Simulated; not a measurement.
# Stretching a chain: linear Ba chain

Runs of a linear Ba chain, by PBE; each point is a run of its own.

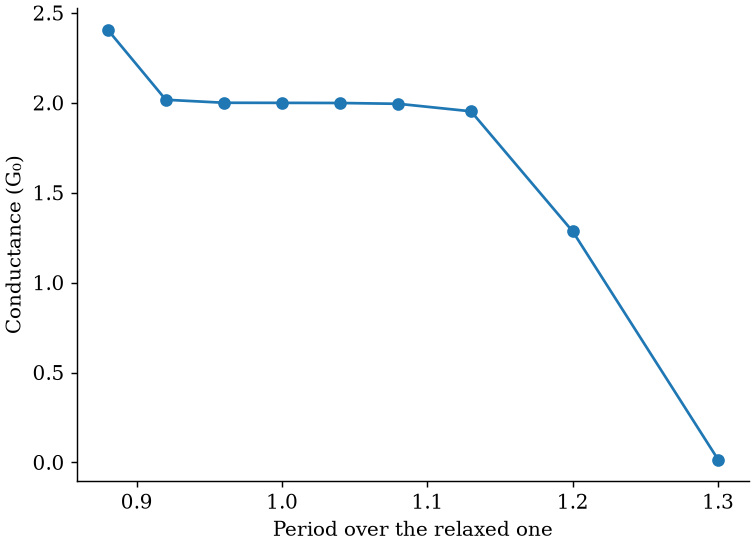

At the relaxed period the conductance is 2.00 G₀; squeezed to 0.88 of it the chain has 2.41 and drawn out to 1.30 it has 0.0161. Single conductances are uncertain: the largest of the program's own error estimates, for resonances and band edges, reaches 13 %, and others add to it. The sizes of the chain's magnetic moments add up to 1.0 μB a cell at 0.88 and 0.0 at 1.3. They change most between 1.13 and 1.2, from 0.5 to 0.2 μB, where the conductance goes from 1.95 to 1.28 G₀; runs started from other moments may change elsewhere. The atoms stay evenly spaced along the axis here, where a real chain might bend, pair up or break. The values count the open channels of a perfect chain, without contacts. Thermal smearing or an odd number of channels over both spins keeps some of them from being whole numbers.

| Period over the relaxed one | Conductance (G₀) |
| --- | --- |
| 0.88 | 2.4 |
| 0.92 | 2.0 |
| 0.96 | 2.0 |
| 1 | 2.0 |
| 1.04 | 2.0 |
| 1.08 | 2.0 |
| 1.13 | 2.0 |
| 1.2 | 1.3 |
| 1.3 | 0.016 |

Unless a measurement is named, the values are calculated.

Measured cost of this study's runs, whether or not they are used above (SCF and transmission, PBE, spin-polarised, Ba, 1 atom, cutoff 420 eV), all on 4 threads of Intel Xeon Platinum 8488C (Sapphire Rapids), shared host:

| k-mesh | runs | wall time |
| --- | --- | --- |
| 1×1×23 | 1 | 92 s |
| 1×1×22 | 1 | 84 s |
| 1×1×21 | 1 | 82 s |
| 1×1×20 | 1 | 89 s |
| 1×1×19 | 2 | 94 s each |
| 1×1×18 | 1 | 93 s |
| 1×1×17 | 1 | 1.8 min |
| 1×1×15 | 1 | 4.6 min |
